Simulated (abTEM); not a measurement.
# HfTe₂ along [100]: contrast against defocus

HfTe₂ in the trigonal space group P3̄m1, a = 3.962 Å and c = 7.247 Å. Simulated picture (abTEM, multislice) for a parallel beam of 300 keV electrons through 20 Å of crystal, with a spherical aberration of −8.0 µm and a 35 mrad aperture. Underfocus counts as positive. On the right, the intensity at the marked columns in five pictures at separate settings of the focus.

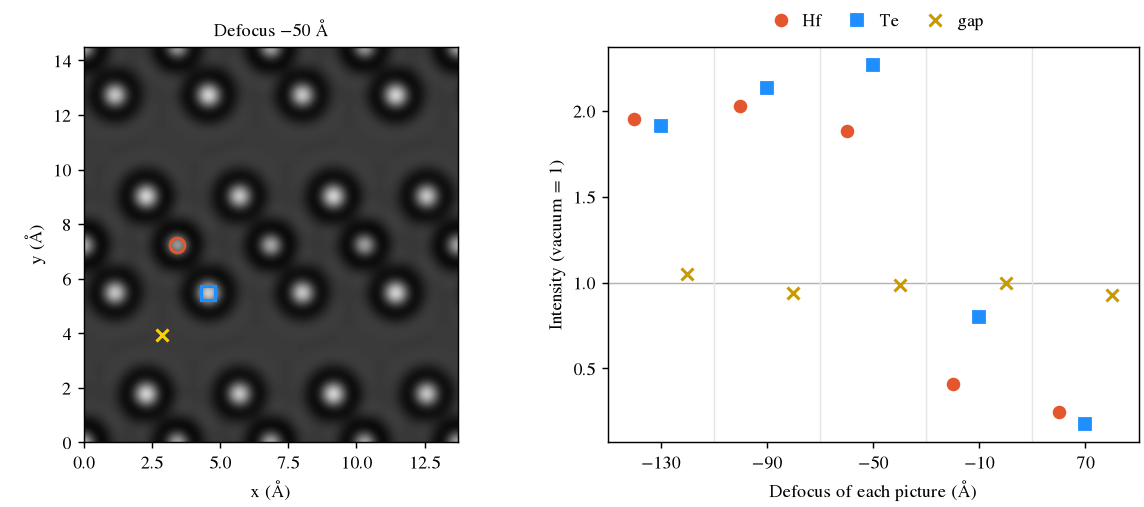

The Te column is dark at a defocus of 70 Å (0.17 of the vacuum level) and bright at −50 Å (2.27). So a spot's brightness alone doesn't tell whether an atom sits there. In the picture shown, the darkest of these places is the gap between the columns (0.99) and the brightest the Te column (2.27).

Run time: 5.2 s on 1 thread of Intel Xeon Platinum 8488C (Sapphire Rapids), shared host (abTEM, HRTEM image, HfTe2).
